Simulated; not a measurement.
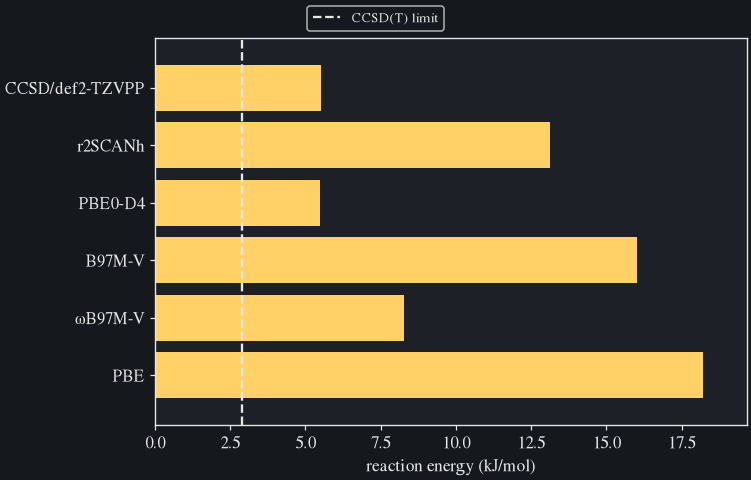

Electronic reaction energy of SiCl₂F₂ (F[Si](F)(Cl)Cl) + GeH₄O ([OH][GeH3]) → GeSiH₃OCl₂F (F[Si](Cl)(Cl)[O][GeH3]) + HF (F) (SMILES in brackets) at several levels (functionals in def2-TZVPP unless a basis is named), isolated molecules at PBE0-D4 triple-zeta geometries, minima by their frequencies, no zero-point or thermal terms. The line is frozen-core CCSD(T) at the basis limit (MP2 extrapolated from triple and quadruple zeta, plus CCSD(T) less MP2 in a smaller set). No dispersion term is added to r2SCANh and PBE. The distance of CCSD/def2-TZVPP to the limit includes basis error.

Question: What do zero-point energy and temperature add?

Answer: Zero-point change −4.5 kJ/mol; at 298.15 K and 1 bar the CCSD(T) limit plus thermal terms gives an enthalpy of reaction of 2.6 and a free energy of 1.7 kJ/mol (harmonic PBE0-D4 modes, ideal gas).

Question: Give the values.

Answer:
```csv
level,kJ/mol,less CCSD(T) limit
CCSD/def2-TZVPP,5.5,2.6
r2SCANh,13.1,10.2
PBE0-D4,5.5,2.6
B97M-V,16.0,13.1
ωB97M-V,8.3,5.4
PBE,18.2,15.3
CCSD(T) limit,2.9,0.0
```

Caveats: no scalar relativity up to krypton; outer-core shells are correlated without core-valence functions, which makes the correlated values less sure; one conformer of each flexible molecule.
